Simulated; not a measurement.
# Cd2Hg: a trial structure relaxed, part 2 of 3

Where does Cd2Hg go from the start given, 2H molybdenite type (P6_3/mmc, No. 194)?

DFT PBE, scalar-relativistic, plane waves, PAW. Earlier steps stand in the parts before.

### Step 3. Rough relaxation on the coarse mesh

The input, input.yaml:

```yaml
crystal:
  lattice:
    - [3.417243607, 0.0, 0.0]
    - [-1.7086218035, 2.9594197746, 0.0]
    - [0.0, 0.0, 13.291676324]
  atoms:
    - { symbol: Cd, position: [0.3333333333, 0.6666666667, 0.6275] }
    - { symbol: Cd, position: [0.6666666667, 0.3333333333, 0.1275] }
    - { symbol: Cd, position: [0.3333333333, 0.6666666667, 0.8725] }
    - { symbol: Cd, position: [0.6666666667, 0.3333333333, 0.3725] }
    - { symbol: Hg, position: [0.3333333333, 0.6666666667, 0.25] }
    - { symbol: Hg, position: [0.6666666667, 0.3333333333, 0.75] }
basis:
  ecutwfc: 420
kpoints:
  mp_grid: { grid: [6, 6, 2] }
hamiltonian:
  xc: pbe
scf:
  occupations: { method: gaussian, width: 0.1 }
  lower_state_search: "off"
output:
  forces: true
  stress: true
  eigenvalues: true
relax:
  adjacent_minimum: "off"
  f_tol: 0.04
  max_steps: 70
  cell: { stress_tol: 0.4 }
```

On the command line:

```console
dft run input.yaml --threads 1 --pin off --max-ram 2560MiB --backend cpu --events-out ev --progress --plain --runs-dir out
```

Log:

```text
Warning: RAYON_NUM_THREADS=1 ignored (pool sized by the plan → 1); use --threads N
Engine: dft, aarch64-unknown-linux-gnu
Pseudopotentials: kind: paw
Pseudopotential: Cd, paw, valence charge 20, recommended cutoff 420 eV (normal), Cd.paw
Pseudopotential: Hg, paw, valence charge 20, recommended cutoff 420 eV (normal), Hg.paw
Functional definition: PBE
  parameter kappa = 0.804
  parameter beta = 0.06672455060314922
  exchange = pbe_x(kappa = kappa, mu = beta*pi^2/3)
  correlation = pbe_c(beta = beta)
Crystal: 6 atoms, lattice volume = 134.419 Å³
Basis set: ecut = 420 eV, 2625 PW (Γ), exchange–correlation on 48×48×180 points (8 copies of the dense FFT grid, shifted against one another)
Bands: 72, of which v1, the nominal top of the filled ones, is band 60 counted from 1 (59 counted from 0)
Symmetry: 24 space group operations
Space group: P63/mmc (ITA 194), of the structure as read, at distance tolerance 5.1e-5 Å
k-points: 14 of 72
Non-local potential: Cd, projectors of the file, l = 0: 3, l = 1: 2, l = 2: 2, l = 3: 1
Non-local potential: Hg, projectors of the file, l = 0: 3, l = 1: 2, l = 2: 2, l = 3: 1
PAW form: soft (Blöchl's): semilocal exchange-correlation on the pseudo side does not see the compensation charge
PAW one-centre angular grid: Cd, 590 points (default); XC on 64 Gauss nodes
PAW one-centre angular grid: Hg, 590 points (default); XC on 64 Gauss nodes
Initial density: superposition of atomic densities (neutral atoms: chi_scale 0, normalization atom), corrected by the library's trained network
Initial wavefunctions: pseudopotential atomic-orbital guess
Functional: x = pbe(κ = 0.804, μ = 0.2195149727645171), c = pbe(β = 0.06672455060314922)
SCF iter   1: F=—  HF=-60639.558658 eV  |F-HF|=—  |Δ(HF+E_count)|=         —  Δρ=1.99e-3  dr2=1.68e-2  ethr=1.77e-3  ⟨swp⟩=6.2  Hψ=3481  notcnv=0  defer=25
preconditioner: auto → LDOS  [metal: Δε(μ)=0.135 eV  Ē_g=13.160 eV  σ=0.100 eV  W_gap=0.49  n_scr=52 (ndim 8)  ℏωp=27.2 eV  f_vac=0.052  D(μ)=1.50/eV (n_scr^D=6)  β→1.0]
SCF iter   2: F=—  HF=-60639.561540 eV  |F-HF|=—  |Δ(HF+E_count)|=   2.88e-3  Δρ=1.60e-3  dr2=1.03e-2  ethr=1.40e-5  ⟨swp⟩=2.0  Hψ=1668  notcnv=0  defer=32
SCF iter   3: F=—  HF=-60639.559677 eV  |F-HF|=—  |Δ(HF+E_count)|=   1.86e-3  Δρ=4.98e-4  dr2=9.16e-4  ethr=8.59e-6  ⟨swp⟩=2.0  Hψ=1451  notcnv=0  defer=32
SCF iter   4: F=—  HF=-60639.559521 eV  |F-HF|=—  |Δ(HF+E_count)|=   1.56e-4  Δρ=1.29e-4  dr2=2.98e-5  ethr=7.63e-7  ⟨swp⟩=2.0  Hψ=1448  notcnv=0  defer=32
SCF iter   5: F=—  HF=-60639.559477 eV  |F-HF|=—  |Δ(HF+E_count)|=   4.42e-5  Δρ=3.97e-5  dr2=2.18e-6  ethr=2.49e-8  ⟨swp⟩=2.0  Hψ=1707  notcnv=0  defer=32
SCF iter   6: F=—  HF=-60639.559478 eV  |F-HF|=—  |Δ(HF+E_count)|=   6.92e-7  Δρ=1.16e-5  dr2=1.49e-7  ethr=1.82e-9  ⟨swp⟩=2.0  Hψ=1467  notcnv=0  defer=32
SCF iter   7: F=-60639.559478 eV  HF=-60639.559478 eV  |F-HF|=5.62e-9  |Δ(HF+E_count)|=   1.37e-7  Δρ=2.07e-6  dr2=1.04e-8  ethr=8.33e-11  ⟨swp⟩=10.1  Hψ=4457  notcnv=0
SCF 1 converged in 7 iterations: F = -60639.559478 eV  dr2 = 1.04e-8
relax step   1: F+E_penalty+E_count = -60639.55947782 eV  Δ(F+E_penalty+E_count) = +0.000e0 eV  max|allowed force component| = 4.432e0 eV/Å  Δτ_max = 0.0000 Å  P = +27.117 GPa  Ω = 134.419 Å³  (7 SCF iters, dr2 threshold 1.00e-7 eV, accepted)
Crystal: 6 atoms, lattice volume = 149.770 Å³
Basis set: ecut = 420 eV, 2907 PW (Γ), exchange–correlation on 48×48×180 points (8 copies of the dense FFT grid, shifted against one another)
Initial density: handed on by an earlier stage of this run
Initial wavefunctions: those handed on with the density
iter 1 solved again at ethr=1.72e-4 eV; its pass at ethr=3.10e-3 eV (dr2=2.06e-1 eV) is discarded
SCF iter   1: F=—  HF=-60643.281169 eV  |F-HF|=—  |Δ(HF+E_count)|=         —  Δρ=1.23e-2  dr2=2.05e-1  ethr=1.72e-4  ⟨swp⟩=1.8  Hψ=5180  notcnv=0
preconditioner: auto → LDOS  [metal: Δε(μ)=0.051 eV  Ē_g=12.239 eV  σ=0.100 eV  W_gap=0.28  n_scr=52 (ndim 8)  ℏωp=25.7 eV  f_vac=0.021  D(μ)=3.70/eV (n_scr^D=26)  β→1.0]
SCF iter   2: F=—  HF=-60643.275900 eV  |F-HF|=—  |Δ(HF+E_count)|=   5.27e-3  Δρ=1.21e-2  dr2=1.86e-1  ethr=1.71e-4  ⟨swp⟩=2.1  Hψ=1933  notcnv=0
SCF iter   3: F=—  HF=-60643.214908 eV  |F-HF|=—  |Δ(HF+E_count)|=   6.10e-2  Δρ=1.29e-3  dr2=2.15e-3  ethr=1.55e-4  ⟨swp⟩=2.0  Hψ=1771  notcnv=0  defer=60
SCF iter   4: F=—  HF=-60643.214918 eV  |F-HF|=—  |Δ(HF+E_count)|=   1.04e-5  Δρ=5.42e-4  dr2=5.08e-4  ethr=1.79e-6  ⟨swp⟩=2.0  Hψ=1452  notcnv=0  defer=60
SCF iter   5: F=—  HF=-60643.214850 eV  |F-HF|=—  |Δ(HF+E_count)|=   6.77e-5  Δρ=1.41e-4  dr2=2.86e-5  ethr=4.23e-7  ⟨swp⟩=2.0  Hψ=1451  notcnv=0  defer=60
SCF iter   6: F=—  HF=-60643.214870 eV  |F-HF|=—  |Δ(HF+E_count)|=   1.98e-5  Δρ=5.94e-5  dr2=3.91e-6  ethr=2.38e-8  ⟨swp⟩=2.0  Hψ=1448  notcnv=0  defer=60
SCF iter   7: F=-60643.214870 eV  HF=-60643.214870 eV  |F-HF|=2.59e-8  |Δ(HF+E_count)|=   2.60e-7  Δρ=1.18e-5  dr2=1.85e-7  ethr=5.00e-10  ⟨swp⟩=9.0  Hψ=4715  notcnv=0
SCF 2 converged in 7 iterations: F = -60643.214870 eV  dr2 = 1.85e-7
relax step   2: F+E_penalty+E_count = -60643.21486995 eV  Δ(F+E_penalty+E_count) = -3.655e0 eV  max|allowed force component| = 1.604e0 eV/Å  Δτ_max = 0.1949 Å  P = +6.238 GPa  Ω = 149.770 Å³  energy of the carried Pulay correction = -6.576e-3 eV  (7 SCF iters, dr2 threshold 6.00e-7 eV, accepted)
Crystal: 6 atoms, lattice volume = 145.412 Å³
Basis set: ecut = 420 eV, 2835 PW (Γ), exchange–correlation on 48×48×180 points (8 copies of the dense FFT grid, shifted against one another)
iter 1 solved again at ethr=1.25e-4 eV; its pass at ethr=3.10e-3 eV (dr2=1.50e-1 eV) is discarded
SCF iter   1: F=—  HF=-60644.211771 eV  |F-HF|=—  |Δ(HF+E_count)|=         —  Δρ=8.27e-3  dr2=1.49e-1  ethr=1.25e-4  ⟨swp⟩=1.8  Hψ=5175  notcnv=0
preconditioner: auto → Kerker (q_TF=auto, 2.642 Å⁻¹)  [metal: Δε(μ)=0.059 eV  Ē_g=12.076 eV  σ=0.100 eV  W_gap=0.32  n_scr=52 (ndim 8)  ℏωp=26.1 eV  f_vac=0.001  D(μ)=2.05/eV (n_scr^D=6)]
SCF iter   2: F=—  HF=-60644.192821 eV  |F-HF|=—  |Δ(HF+E_count)|=   1.90e-2  Δρ=4.28e-3  dr2=6.08e-2  ethr=1.24e-4  ⟨swp⟩=1.1  Hψ=1009  notcnv=0
SCF iter   3: F=—  HF=-60644.185430 eV  |F-HF|=—  |Δ(HF+E_count)|=   7.39e-3  Δρ=1.02e-3  dr2=6.47e-3  ethr=5.07e-5  ⟨swp⟩=2.0  Hψ=1526  notcnv=0
SCF iter   4: F=—  HF=-60644.184383 eV  |F-HF|=—  |Δ(HF+E_count)|=   1.05e-3  Δρ=5.73e-4  dr2=1.29e-3  ethr=5.39e-6  ⟨swp⟩=1.7  Hψ=1025  notcnv=0
SCF iter   5: F=—  HF=-60644.184125 eV  |F-HF|=—  |Δ(HF+E_count)|=   2.58e-4  Δρ=2.15e-4  dr2=1.68e-4  ethr=1.07e-6  ⟨swp⟩=2.0  Hψ=1439  notcnv=0
SCF iter   6: F=—  HF=-60644.184144 eV  |F-HF|=—  |Δ(HF+E_count)|=   1.95e-5  Δρ=6.82e-5  dr2=1.09e-5  ethr=1.40e-7  ⟨swp⟩=2.3  Hψ=1243  notcnv=0
SCF iter   7: F=—  HF=-60644.184145 eV  |F-HF|=—  |Δ(HF+E_count)|=   1.22e-6  Δρ=2.69e-5  dr2=1.26e-6  ethr=9.06e-9  ⟨swp⟩=2.0  Hψ=1309  notcnv=0
SCF iter   8: F=-60644.184145 eV  HF=-60644.184145 eV  |F-HF|=9.20e-9  |Δ(HF+E_count)|=   5.92e-8  Δρ=7.43e-6  dr2=7.74e-8  ethr=5.00e-10  ⟨swp⟩=6.2  Hψ=3644  notcnv=0
SCF 3 converged in 8 iterations: F = -60644.184145 eV  dr2 = 7.74e-8
relax step   3: F+E_penalty+E_count = -60644.18414547 eV  Δ(F+E_penalty+E_count) = -9.693e-1 eV  max|allowed force component| = 8.757e-1 eV/Å  Δτ_max = 0.1944 Å  P = +1.862 GPa  Ω = 145.412 Å³  energy of the carried Pulay correction = -4.782e-3 eV  (8 SCF iters, dr2 threshold 6.00e-7 eV, accepted)
[... 13 lines left out ...]
relax step   4: F+E_penalty+E_count = -60644.50173155 eV  Δ(F+E_penalty+E_count) = -3.176e-1 eV  max|allowed force component| = 3.685e-2 eV/Å  Δτ_max = 0.1966 Å  P = +1.651 GPa  Ω = 138.133 Å³  energy of the carried Pulay correction = -1.658e-3 eV  (7 SCF iters, dr2 threshold 6.00e-7 eV, accepted)
[... 12 lines left out ...]
relax step   5: F+E_penalty+E_count = -60644.52723140 eV  Δ(F+E_penalty+E_count) = -2.550e-2 eV  max|allowed force component| = 7.693e-3 eV/Å  Δτ_max = 0.0074 Å  P = -0.436 GPa  Ω = 144.828 Å³  energy of the carried Pulay correction = -4.538e-3 eV  (7 SCF iters, dr2 threshold 6.00e-7 eV, accepted)
[... 11 lines left out ...]
relax step   6: F+E_penalty+E_count = -60644.53043975 eV  Δ(F+E_penalty+E_count) = -3.208e-3 eV  max|allowed force component| = 9.992e-5 eV/Å  Δτ_max = 0.0019 Å  P = -0.082 GPa  Ω = 143.228 Å³  energy of the carried Pulay correction = -3.862e-3 eV  (6 SCF iters, dr2 threshold 5.20e-7 eV, accepted)
Basis set: ecut = 420 eV, 2807 PW (Γ), exchange–correlation on 48×48×192 points (8 copies of the dense FFT grid, shifted against one another)
Initial wavefunctions: pseudopotential atomic-orbital guess (no wavefunctions were taken with the density)
iter 1 solved again at ethr=9.00e-9 eV; its pass at ethr=3.10e-3 eV (dr2=1.08e-5 eV) is discarded
SCF iter   1: F=—  HF=-60644.532632 eV  |F-HF|=—  |Δ(HF+E_count)|=         —  Δρ=3.05e-4  dr2=8.47e-6  ethr=9.00e-9  ⟨swp⟩=4.1  Hψ=6153  notcnv=0
preconditioner: auto → Kerker (q_TF=auto, 2.649 Å⁻¹)  [metal: Δε(μ)=0.057 eV  Ē_g=12.051 eV  σ=0.100 eV  W_gap=0.31  n_scr=52 (ndim 8)  ℏωp=26.3 eV  f_vac=0.000  D(μ)=3.42/eV (n_scr^D=8)]
SCF iter   2: F=—  HF=-60644.533029 eV  |F-HF|=—  |Δ(HF+E_count)|=   3.97e-4  Δρ=1.55e-4  dr2=2.23e-6  ethr=7.06e-9  ⟨swp⟩=2.6  Hψ=1879  notcnv=0
SCF iter   3: F=—  HF=-60644.533192 eV  |F-HF|=—  |Δ(HF+E_count)|=   1.63e-4  Δρ=1.89e-5  dr2=6.50e-8  ethr=1.86e-9  ⟨swp⟩=2.6  Hψ=1650  notcnv=0
SCF iter   4: F=—  HF=-60644.533193 eV  |F-HF|=—  |Δ(HF+E_count)|=   1.76e-6  Δρ=2.10e-6  dr2=6.56e-9  ethr=5.42e-11  ⟨swp⟩=2.1  Hψ=1499  notcnv=0
SCF iter   5: F=-60644.533193 eV  HF=-60644.533193 eV  |F-HF|=7.28e-10  |Δ(HF+E_count)|=   1.71e-8  Δρ=5.33e-7  dr2=1.35e-9  ethr=3.20e-12  ⟨swp⟩=5.3  Hψ=3182  notcnv=0
SCF 7 converged in 5 iterations: F = -60644.533193 eV  dr2 = 1.35e-9
relax step   7: F+E_penalty+E_count = -60644.53319347 eV  Δ(F+E_penalty+E_count) = -2.754e-3 eV  max|allowed force component| = 4.837e-5 eV/Å  Δτ_max = 0.0000 Å  P = -0.101 GPa  Ω = 143.228 Å³  stress off target by 1.72e-1 GPa  SCF on the basis re-selected at this cell (its energy is not comparable with the rows above)  (5 SCF iters)
basis re-selected at this cell: Δ(F+E_penalty+E_count) = -2.754e-3 eV, ΔP = -0.019 GPa vs the last step (what re-selecting the basis moved, of the pressure what is left beyond the Pulay correction that the steps carried, after the strain that the cell walked since its last selection, with what the two solves' SCF thresholds leave and, on support functions, any second-order correction that the steps lacked; it is no measure of the basis error at this ecutwfc). The dense FFT grid was sized anew with the basis: this SCF ran on 24×24×96 points, the steps before it on 24×24×90, so part of this shift can come from that change (see relax.cell in the input reference). This SCF's stress stands 1.72e-1 GPa from its target on what of the cell is left free (relax.cell.stress_tol is 4.00e-1 GPa) and its largest allowed force component is 4.84e-5 eV/Å (relax.f_tol is 4.00e-2 eV/Å): within both
SCF converged after 5 iterations
Free energy (F): -60644.533193 eV
Harris-Foulkes:  -60644.533193 eV  (|F-HF|=7.28e-10)
Internal energy: -60644.516094 eV  (E = F + TS)
E sigma→0 (E₀):  -60644.524644 eV
Entropy (-TS):   -0.017100 eV (-2.850 meV/atom)
Fermi energy:    13.380155 eV
--- Per-component energies (eV) ---
  E_band       = -2489.944409
  E_kinetic    = 3226.273952
  E_local      = -17460.560296  (includes V_loc(G=0)·N_el)
  E_nonlocal   = 272.511160
  E_hartree    = 7961.957918
  E_xc         = -1148.754492
  E_vxc        = -1412.356886  (∫ρ·V_xc dr)
  E_paw        = -36218.558789  (= ΣΔE_a)
  E_vpaw       = -3039.729547  (= ΣTr[D̂ρ^β])
  E_aug_tail   = 0.001884  (compensation charges beyond the density's cutoff)
  E_ewald      = -17277.387431
  E_smearing   = -0.017100  (= −TS)
  E_closure    = -0.000000  (closes the sum)
  Σ components = -60644.533193   (vs F -60644.533193, Δ=0.00e0)
--- Forces (eV/Å), atoms counted from 1 ---
  atom   1  Cd     0.00000000     0.00000000    -0.00004837
  atom   2  Cd    -0.00000000    -0.00000000    -0.00004837
  atom   3  Cd     0.00000000    -0.00000000     0.00004837
  atom   4  Cd    -0.00000000     0.00000000     0.00004837
  atom   5  Hg    -0.00000000     0.00000000     0.00000000
  atom   6  Hg    -0.00000000    -0.00000000     0.00000000
  max |Σ_I F_I| component: 9.25e-18 eV/Å
--- Stress (GPa, compression-positive) ---
       -0.172287       0.000000       0.000000
        0.000000      -0.172287       0.000000
        0.000000       0.000000       0.041817
  P = ⅓ Tr σ = -0.1009 GPa (-1.009 kbar)
--- Band table (eV; the first three rows and the last of 14) ---
  k-point 0: bands = ["-101.5659", "-101.5659", "-89.3567", "-89.3566", "-89.3550", "-89.3550", "-50.4174", "-50.4167", "-50.4084", "-50.4084", "-50.4084", "-50.4084", "-50.4037", "-50.4037", "-50.4036", "-50.4036", "-50.3990", "-50.3982", "-50.0281", "-50.0281", "-49.9812", "-49.9812", "-49.9811", "-49.9811", "4.2594", "4.3370", "4.5057", "4.5372", "4.5372", "4.5374", "4.5374", "4.5627", "4.5627", "4.5864", "4.5864", "4.6920", "4.7927", "4.7927", "4.8507", "4.8507", "4.9958", "5.0512", "5.0512", "5.0926", "5.0926", "5.4328", "6.0516", "6.1918", "6.2222", "6.4919", "6.4919", "6.5124", "6.5124", "6.8757", "6.8757", "6.8823", "6.8823", "8.5658", "8.8782", "12.5399", "13.9559", "19.2483", "19.2767", "23.0451", "23.0451", "23.6385", "23.6385", "23.8773", "23.8773", "24.7229", "24.7519", "24.7831"]
  k-point 1: bands = ["-101.5659", "-101.5659", "-89.3566", "-89.3566", "-89.3550", "-89.3550", "-50.4171", "-50.4171", "-50.4084", "-50.4084", "-50.4084", "-50.4084", "-50.4037", "-50.4037", "-50.4037", "-50.4037", "-50.3986", "-50.3986", "-50.0281", "-50.0281", "-49.9811", "-49.9811", "-49.9811", "-49.9811", "4.2900", "4.2900", "4.5490", "4.5490", "4.5490", "4.5490", "4.5598", "4.5598", "4.5598", "4.5598", "4.6108", "4.6108", "4.8243", "4.8243", "4.8243", "4.8243", "5.0723", "5.0723", "5.0723", "5.0723", "5.1446", "5.1446", "6.0515", "6.0515", "6.5022", "6.5022", "6.5022", "6.5022", "6.8790", "6.8790", "6.8790", "6.8790", "7.1540", "7.1540", "10.7154", "10.7154", "16.1570", "16.1570", "22.6733", "22.6733", "23.2269", "23.2269", "23.2269", "23.2269", "24.4672", "24.4672", "24.4672", "24.4672"]
  k-point 2: bands = ["-101.5658", "-101.5658", "-89.3565", "-89.3565", "-89.3550", "-89.3550", "-50.4167", "-50.4163", "-50.4111", "-50.4109", "-50.4092", "-50.4091", "-50.4052", "-50.4050", "-50.4040", "-50.4039", "-50.3988", "-50.3985", "-50.0279", "-50.0279", "-49.9840", "-49.9840", "-49.9819", "-49.9819", "4.2972", "4.3571", "4.4466", "4.4940", "4.5446", "4.5689", "4.5846", "4.5922", "4.6138", "4.6387", "4.6864", "4.6925", "4.7131", "4.7259", "4.8186", "4.8851", "4.9170", "5.0172", "5.0784", "5.0952", "5.5251", "5.9906", "6.1997", "6.3325", "6.3575", "6.4829", "6.5642", "6.5849", "6.6537", "6.6702", "6.8592", "6.8618", "7.1132", "9.1518", "9.6339", "13.3582", "14.2321", "18.9963", "19.2210", "19.3969", "20.0917", "20.5536", "21.1258", "21.9785", "22.1051", "22.2334", "22.2712", "23.4112"]
  k-point 13: bands = ["-101.5656", "-101.5656", "-89.3554", "-89.3554", "-89.3554", "-89.3554", "-50.4161", "-50.4161", "-50.4158", "-50.4158", "-50.4152", "-50.4152", "-50.4080", "-50.4080", "-50.4028", "-50.4028", "-50.4025", "-50.4025", "-50.0273", "-50.0273", "-49.9894", "-49.9894", "-49.9892", "-49.9892", "4.2598", "4.2598", "4.4054", "4.4054", "4.4254", "4.4254", "4.5433", "4.5433", "4.7053", "4.7053", "4.7056", "4.7056", "4.8246", "4.8246", "4.9458", "4.9458", "5.0108", "5.0108", "5.0257", "5.0257", "6.3354", "6.3354", "6.5805", "6.5805", "6.6123", "6.6123", "6.6548", "6.6548", "6.7919", "6.7919", "11.1859", "11.1859", "12.1284", "12.1284", "13.3335", "13.3335", "13.4547", "13.4547", "13.7898", "13.7898", "15.3627", "15.3627", "17.0620", "17.0620", "17.1326", "17.1326", "18.3604", "18.3604"]
--- Relaxed structure (6 steps of the walk, 6 accepted, 1 SCFs on fresh bases) ---
  F+E_penalty+E_count = -60644.53319347 eV   max|allowed force component| = 4.837e-5 eV/Å   (the final SCF, on the basis selected at the relaxed cell)
  cell:  # Å, volume = 143.2276 Å³
    - [3.414428982735807, 6.423903480313657e-35, 0.0]
    - [-1.7072144913679035, 2.9569822384670674, 0.0]
    - [0.0, 0.0, 14.18599458088603]
  atoms:
    - { symbol: Cd, position: [0.33333333333333326, 0.6666666666666665, 0.5838293741821128] }
    - { symbol: Cd, position: [0.6666666666666665, 0.33333333333333326, 0.08382937418211298] }
    - { symbol: Cd, position: [0.33333333333333326, 0.6666666666666665, 0.9161706258178869] }
    - { symbol: Cd, position: [0.6666666666666665, 0.33333333333333326, 0.4161706258178871] }
    - { symbol: Hg, position: [0.33333333333333326, 0.6666666666666665, 0.24999999999999997] }
    - { symbol: Hg, position: [0.6666666666666665, 0.33333333333333326, 0.7499999999999999] }
```

Wall time 57 s (1 thread of Arm Neoverse V1, shared host); peak memory 0.45 GiB.

The steps of the relaxation:

| step | energy from step 1 (eV/cell) | largest force component (eV/Å) | pressure (GPa) | volume (Å³) |
| --- | --- | --- | --- | --- |
| 1 | 0.0000 | 4.4317 | 27.12 | 134.42 |
| 2 | -3.6554 | 1.6042 | 6.24 | 149.77 |
| 3 | -4.6247 | 0.8757 | 1.86 | 145.41 |
| 4 | -4.9423 | 0.0368 | 1.65 | 138.13 |
| 5 | -4.9678 | 0.0077 | -0.44 | 144.83 |
| 6 | -4.9710 | 0.0001 | -0.08 | 143.23 |
| 7 | -4.9737 | 0.0000 | -0.10 | 143.23 |

Step 1 is the start. Step 7 repeats the geometry before it on a plane-wave basis chosen anew for that cell, so its energy need not be comparable with the rows above.

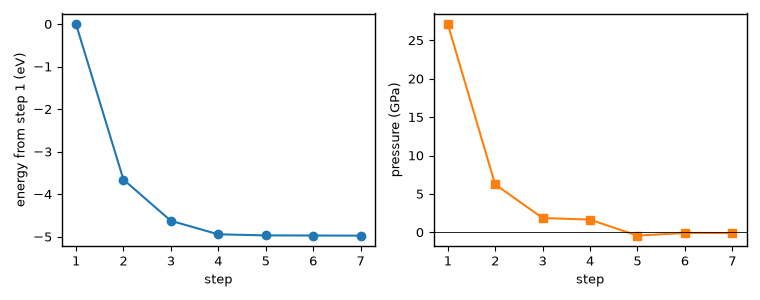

Energy and pressure along the relaxation.

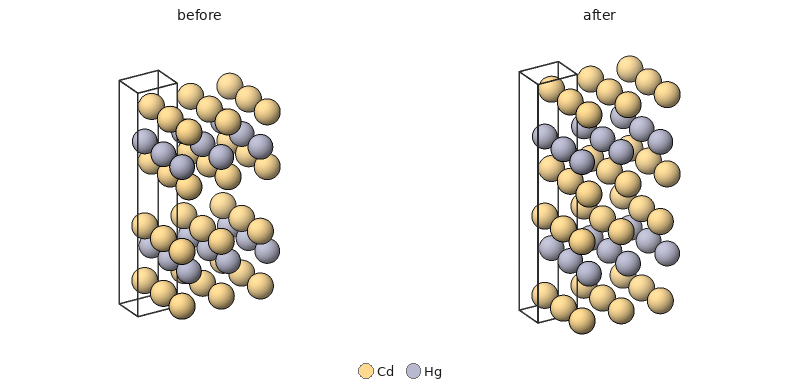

Before and after, at one scale.

|  | before | after | change |
| --- | --- | --- | --- |
| a (Å) | 3.417 | 3.414 | -0.1 % |
| b (Å) | 3.417 | 3.414 | -0.1 % |
| c (Å) | 13.292 | 14.186 | +6.7 % |
| volume (Å³/atom) | 22.40 | 23.87 | +6.6 % |
| shortest distance (Å) | 2.558 | 3.073 | +20.1 % |
| space group (0.01 Å) | P6_3/mmc | P6_3/mmc | same |

The run keeps the 24 symmetry operations of the start, so it could not have lowered the symmetry.

(Continued in part 3 of 3.)
